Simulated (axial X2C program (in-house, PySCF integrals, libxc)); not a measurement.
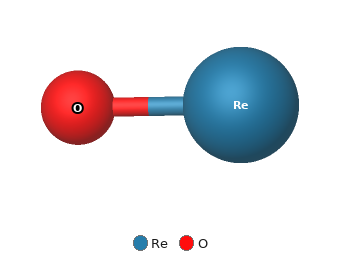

Fig. 1: The molecule at the reference distance of 1.727 Å.

ReO: relativistic diatomic calculation

ReO, single determinant with Ω = 5/2. Computed at this level: BLYP, two-component X2C with atomic mean-field Coulomb and Gaunt terms, Re dyall-cv3z, O dyall-av3z (cores contracted) (axial X2C program (in-house, PySCF integrals, libxc)).

The input:
```
{"zs": [75, 8], "q": 0, "bas": ["dyall-cv3z", "dyall-av3z"], "levels": ["PBE0", "HF", "BLYP"], "cc": true, "r0": 1.76, "thr": -2.0, "nmax": 90, "npts": 10, "nst": 2, "ntry": 6}
```

The line is the task of a batch: nuclear charges, charge, bases, the levels to run, a first guess of the distance and further settings. This report covers BLYP with spin-orbit coupling. The log is that of the reference distance 1.727 Å.

Hardware: 1 thread of Arm Neoverse V1, 24 GiB of memory available, shared host.

The run was one of a batch that the task file lists, launched with:
```bash
python <driver script> task.json out
```

The program's output:
```
two-component X2C + atomic mean field  BLYP
basis functions 239  fitting functions 1175  grid points 5080
iter        total energy     max residual
   1     -16769.409429238     3.31e-01
   2     -16769.393583484     6.12e-02
   3     -16768.913438023     1.74e-01
   4     -16769.431462600     1.72e-02
   5     -16769.434547824     1.03e-02
   6     -16769.433416408     1.82e-02
   7     -16769.438105311     7.43e-03
   8     -16769.438765968     8.16e-04
   9     -16769.438782994     3.93e-04
  10     -16769.438786452     2.09e-04
  11     -16769.438787506     4.61e-05
  12     -16769.438787589     3.48e-05
  13     -16769.438787605     1.63e-05
  14     -16769.438787609     6.55e-07
  15     -16769.438787609     4.72e-07
converged
one-electron -23347.99518777  Coulomb 6755.52082335  exact exchange 0.00000000  xc functional -346.11780616  nuclear repulsion 183.84848092  atomic mean-field constant -14.69509795
```

The points of the curve:

| R (Å) | E (hartree) | dipole (D; origin at the first atom, positive when the second is positive) | highest filled (eV) | lowest empty (eV) |
| --- | --- | --- | --- | --- |
| 1.623 | −16769.443257 | −1.73 | −4.94 | −4.42 |
| 1.675 | −16769.443513 | −2.01 | −5.00 | −4.64 |
| 1.727 | −16769.438788 | −2.30 | −5.05 | −4.83 |
| 1.787 | −16769.429165 | −2.70 | −5.07 | −5.00 |
| 1.848 | −16769.417511 | −3.26 | −5.00 | −5.03 |

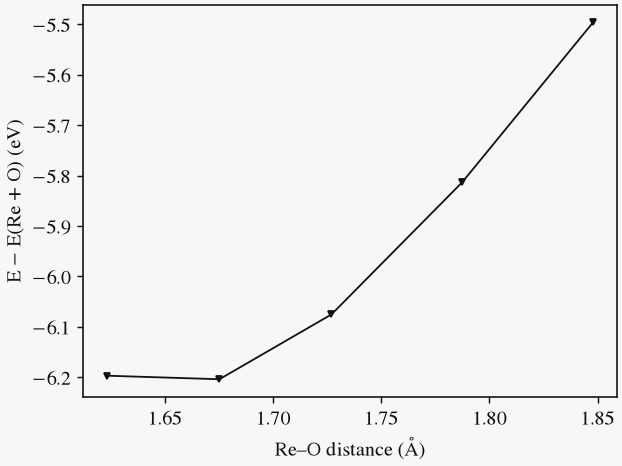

Fig. 2: Energy at 5 bond lengths, for one set of occupations held fixed; the line joins the points. The lowest point is at 1.68 Å; the points are too few or too rough near it for spectroscopic constants. The lowest point lies 6.20 eV below Re + O.

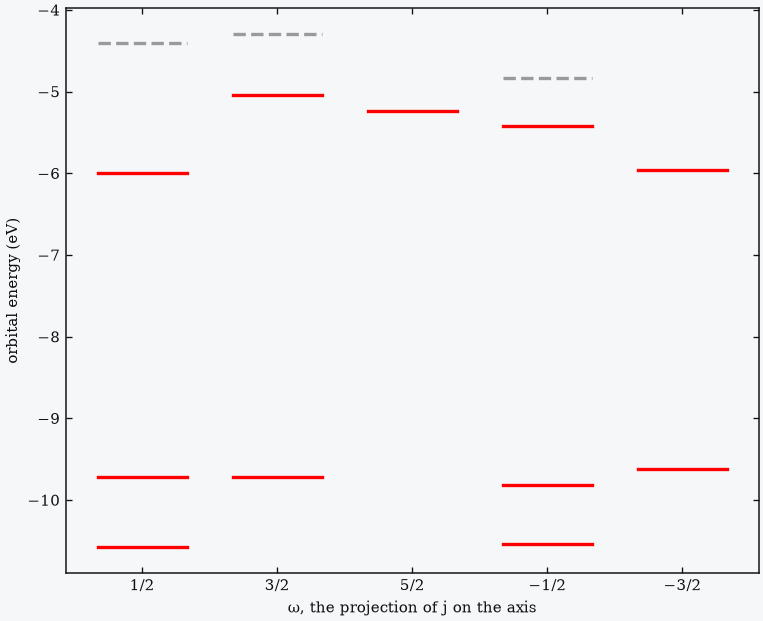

Fig. 3: Orbital energies near the frontier at 1.73 Å, filled (solid) and empty (dashed). The highest filled spinor (3/2; 90 % Re d, 5 % O p) lies at −5.05 eV, the lowest empty one (−1/2; 55 % Re d, 20 % O p) at −4.83 eV.

Results in brief:

| quantity | value |
| --- | --- |
| outcome | converged |
| wall time | 3 s |

Notes:

Caveats: curve is not smooth near the minimum; 5 of the 10 points asked for were kept; at some distances an empty level lies below a filled one, since the occupations are held fixed.
